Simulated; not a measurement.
# Sc on Al(111): change of the work function, part 6 of 6

Aim: the work function of Al(111) at several coverages of Sc (top site), and the dipole that each adsorbate carries.

Plane-wave DFT, LDA, built-in PAW.

So far, work function, upper face (eV): step 2 (the clean slab) 4.16; step 5 (adsorbate added, k-mesh 6×6×1, coverage 0.25 ML) 2.94; step 7 (the slab at 0.25 ML, atoms frozen) 2.94; step 8 (the substrate of the 0.25 ML cell alone) 4.27; step 9 (the adsorbate layer of the 0.25 ML cell alone) 3.70.

## 12. Varying the input: efield.amplitude = 0.05

System of this step: Al(111). The cell holds 4 atoms: 4 Al. Its edges and angles: a = 2.864 Å, b = 2.864 Å, c = 25.015 Å, α = 90.0°, β = 90.0°, γ = 60.0°. Vacuum lies along c.

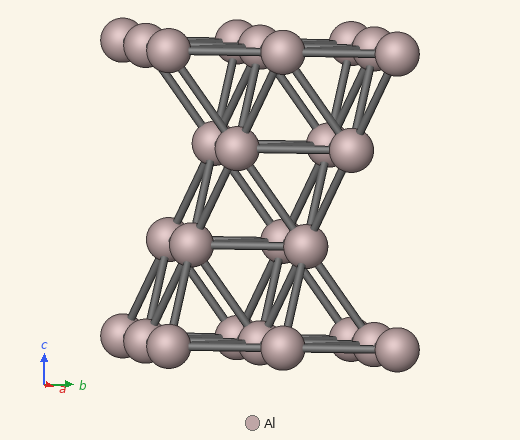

The cell of this step (aluminium light grey). 2×2×1 cells are drawn. Some periodic images of atoms are drawn too.

Another changed input: it repeats the earlier run at 0 ML with efield.amplitude to 0.05.

Input file input.yaml:

```yaml
crystal:
  lattice:
    - [2.8637824638, 0.0, 0.0]
    - [1.4318912319, 2.4801083646, 0.0]
    - [0.0, 0.0, 25.0148057707]
  atoms:
    - { symbol: Al, position: [0.0, 0.0, 0.3597869231] }
    - { symbol: Al, position: [0.3333333333, 0.3333333333, 0.4532623077] }
    - { symbol: Al, position: [0.6666666667, 0.6666666667, 0.5467376923] }
    - { symbol: Al, position: [0.0, 0.0, 0.6402130769] }
kpoints:
  mp_grid: { grid: [12, 12, 1] }
hamiltonian:
  xc: lda
scf:
  occupations: { method: fermi_dirac, width: 0.1 }
  convergence: { dr2_threshold: 1.0e-08 }
efield:
  axis: 3
  dipole_correction: true
  ramp_position: 0.97
  ramp_width: 0.06
  amplitude: 0.05
relax:
  f_tol: 0.02
  max_steps: 60
  constraints: [{ sites: [0, 1] }]
output:
  write_potential: true
  write_density: true
  volumetric_format: npy
```

On the command line:

```bash
> dft run input.yaml --threads 4 --pin off --max-ram 6144MiB --backend cpu --events-out ev --progress --plain --runs-dir out
```

Numbers of over 12 decimals in the logs are rounded to 6 here.

What it wrote:

```text
[...]
Crystal: 4 atoms, lattice volume = 177.667 Å³
Basis set: ecut = 420 eV, 3467 PW (Γ)
Bands: 10, of which v1, the nominal top of the filled ones, is band 6 counted from 1 (5 counted from 0)
Symmetry: 6 space group operations
k-points: 19 of 144 (time reversal used)
[...]
SCF iter   1: F=—  HF=-2051.296621 eV  |F-HF|=—  |Δ(HF+E_count)|=         —  Δρ=1.67e-2  dr2=4.59e0  ethr=3.10e-3  p=0.020 e·Å  D=2.06e-2 V/Å  ΔV_dip=-0.52 eV  dr2_dipole=4.42e-7  V_vac-E_F(+/−)=6.96/6.33 eV  ⟨swp⟩=9.2  Hψ=1846  notcnv=0
[...]
SCF iter   8: F=-2050.601200 eV  HF=-2050.601200 eV  |F-HF|=6.85e-10  |Δ(HF+E_count)|=   4.44e-8  Δρ=5.10e-7  dr2=9.92e-10  ethr=8.33e-11  p=0.021 e·Å  D=2.10e-2 V/Å  ΔV_dip=-0.53 eV  dr2_dipole=6.79e-12  V_vac-E_F(+/−)=4.51/3.90 eV  ⟨swp⟩=10.4  Hψ=1395  notcnv=0
SCF 1 converged in 8 iterations: F = -2050.601200 eV  dr2 = 9.92e-10
[...]
relax step   1: F+E_penalty+E_count = -2050.60120027 eV  Δ(F+E_penalty+E_count) = +0.000e0 eV  max|allowed force component| = 1.364e-1 eV/Å  Δτ_max = 0.0000 Å  (8 SCF iters, accepted)
[...]
SCF iter   8: F=-2050.622706 eV  HF=-2050.622706 eV  |F-HF|=2.05e-10  |Δ(HF+E_count)|=   2.97e-9  Δρ=2.62e-7  dr2=4.84e-10  ethr=8.33e-11  p=0.019 e·Å  D=1.98e-2 V/Å  ΔV_dip=-0.50 eV  dr2_dipole=1.77e-10  V_vac-E_F(+/−)=4.45/3.81 eV  ⟨swp⟩=9.1  Hψ=1241  notcnv=0
SCF 2 converged in 8 iterations: F = -2050.622706 eV  dr2 = 4.84e-10
[...]
relax step   2: F+E_penalty+E_count = -2050.62270598 eV  Δ(F+E_penalty+E_count) = -2.151e-2 eV  max|allowed force component| = 5.805e-2 eV/Å  Δτ_max = 0.1916 Å  (8 SCF iters, accepted)
SCF iter   1: F=—  HF=-2050.623288 eV  |F-HF|=—  |Δ(HF+E_count)|=         —  Δρ=3.46e-4  dr2=2.71e-3  ethr=1.15e-4  p=0.019 e·Å  D=1.98e-2 V/Å  ΔV_dip=-0.50 eV  dr2_dipole=3.96e-4  V_vac-E_F(+/−)=4.45/3.81 eV  ⟨swp⟩=2.1  Hψ=678  notcnv=0
[...]
SCF iter   6: F=-2050.623048 eV  HF=-2050.623048 eV  |F-HF|=1.02e-9  |Δ(HF+E_count)|=   9.20e-8  Δρ=6.79e-7  dr2=4.51e-9  ethr=8.33e-11  p=0.019 e·Å  D=1.98e-2 V/Å  ΔV_dip=-0.50 eV  dr2_dipole=7.86e-11  V_vac-E_F(+/−)=4.46/3.81 eV  ⟨swp⟩=8.3  Hψ=1449  notcnv=0
SCF 3 converged in 6 iterations: F = -2050.623048 eV  dr2 = 4.51e-9
relax step   3: F+E_penalty+E_count = -2050.62304750 eV  Δ(F+E_penalty+E_count) = -3.415e-4 eV  max|allowed force component| = 1.111e-2 eV/Å  Δτ_max = 0.0157 Å  (6 SCF iters, accepted)
[...]
SCF converged after 6 iterations
Free energy (F): -2050.623048 eV
[...]
Internal energy: -2050.562165 eV  (E = F + TS)
E sigma→0 (E₀):  -2050.592606 eV
Entropy (-TS):   -0.060882 eV (-15.221 meV/atom)
Fermi energy:    0.318360 eV
Dipole field:    D = 0.019779 V/Å  (p = 0.019420 e·Å, saw-weighted, corrected)
Work function:   not extracted (applied field tilts the vacuum); planar V_es + V_field profile in the machine report
[...]
--- Forces (eV/Å), atoms counted from 1 ---
  atom   1  Al    -0.00000000     0.00000000     0.17212261
  atom   2  Al    -0.00000000     0.00000000    -0.16707301
  atom   3  Al     0.00000000    -0.00000000    -0.01110813
  atom   4  Al    -0.00000000    -0.00000000     0.00592185
  max |Σ_I F_I| component: 1.37e-4 eV/Å
--- Band table (eV; the first three rows and the last of 19) ---
[...]
--- Relaxed structure (3 steps of the walk, 3 accepted, 0 SCFs on fresh bases) ---
  F+E_penalty+E_count = -2050.62304750 eV   max|allowed force component| = 1.111e-2 eV/Å
  atoms:
    - { symbol: Al, position: [0.0, 0.0, 0.3597869231] }
    - { symbol: Al, position: [0.333333, 0.333333, 0.453262] }
    - { symbol: Al, position: [0.666667, 0.666667, 0.542201] }
    - { symbol: Al, position: [0, 0, 0.632976] }
```

The job ended after 2.4 s (4 threads of Arm Neoverse V2, shared host; peak memory 0.34 GiB; 8.5 s of CPU time).

The steps of the relaxation:

```
step  energy less that of the first step (eV)  largest force component (eV/Å)
   1                                   0.0000                          0.1364
   2                                  -0.0215                          0.0580
   3                                  -0.0218                          0.0111
```

Forces are held to the 6 operations that the run works with; a distortion that breaks them can't arise in this run.

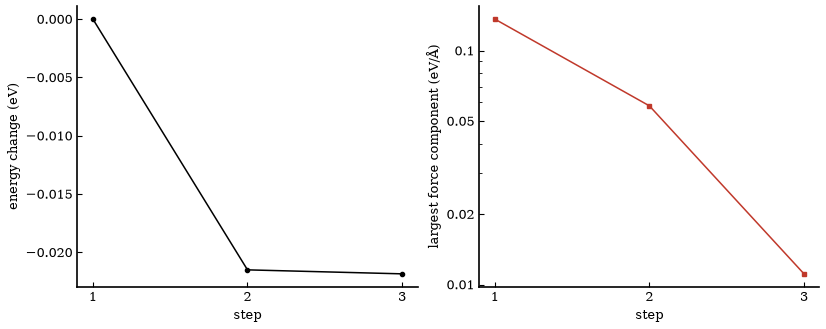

Energy and largest force along the relaxation.

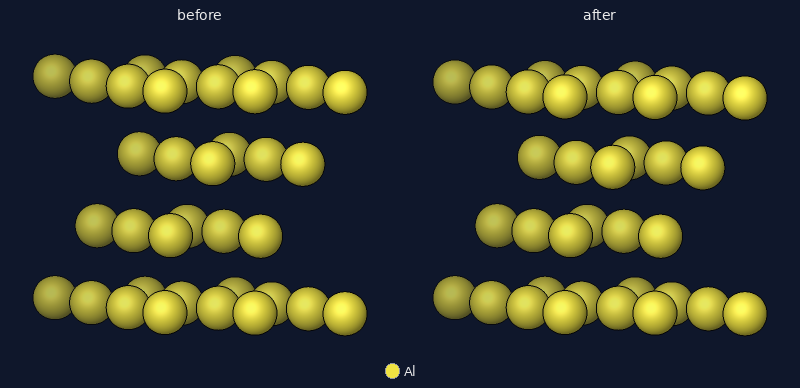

Before and after, at one scale.

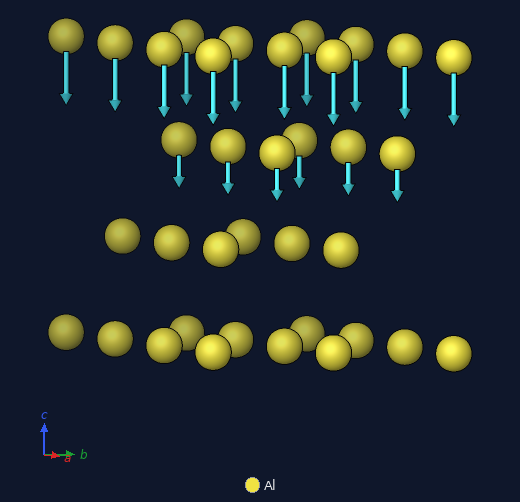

Displacements in the relaxation, exaggerated; the longest in the cell stands for 0.18 Å. 3×2×1 cells are drawn. Some periodic images of atoms are drawn too.

The atoms that moved most (Å):

```
atom     dx     dy      dz  length
 Al4  0.000  0.000  -0.181   0.181
 Al3  0.000  0.000  -0.113   0.113
```

The relaxed structure:

```xyz
4
Lattice="2.8638 0.0000 0.0000 1.4319 2.4801 0.0000 0.0000 0.0000 25.0148" Properties=species:S:1:pos:R:3
Al    0.0000    0.0000    9.0000
Al    1.4319    0.8267   11.3383
Al    2.8638    1.6534   13.5631
Al    0.0000    0.0000   15.8338
```

This step gave:

```
energy at zero smearing : -2050.5926 eV
dipole along the normal : 0.01942 e·Å
```

| quantity | this run | earlier run | difference |
| --- | --- | --- | --- |
| dipole along the normal (e·Å) | 0.01942 | -8.09e-4 | 0.020 |

The applied field differs between the two, so the dipoles differ in any case.

## 13. Summary of results

| Property | Result |
| --- | --- |
| work function of the clean face | 4.16 eV |
| work function at 0.062 ML | 3.62 eV |
| work function at 0.11 ML | 3.31 eV |
| work function at 0.25 ML | 2.94 eV |
| dipole per adsorbate at 0.062 ML, positive end outwards | 1.69 D |
| step of the potential from the moved charge at 0.25 ML, upper less lower side, atoms held | -1.30 eV |

**Reading.** Sc lowers the work function of Al(111) at the lowest coverage, by 0.54 eV: the adsorbate layer has its positive end outwards. The dipole per adsorbate falls from 1.69 to 0.96 D as the layer fills. Neighbouring dipoles depolarise each other, and heights and bonding change with coverage too. The slab has 4 layers, at the tabulated experimental lattice constant, one starting site was run, and quantum-size effects of a slab this thin can reach one or two tenths of an eV. The main runs have no spin polarisation; a magnetic state could lie lower and would change these results.

[Logs are printed without paths, hosts, clocks, repeated set-up lines and the standing remarks that a program may print on its own settings, such as how far it seeks lower states.]

[Hosts, paths, dates, database ids (printed as entryN), source tags and the programs' standing remarks are cut or masked in the printed files.]

[Maps of the electrostatic potential energy from the program leave out the sawtooth potential of an applied field or a dipole correction, so their vacuum need not be flat; planar profiles and work functions include it.]
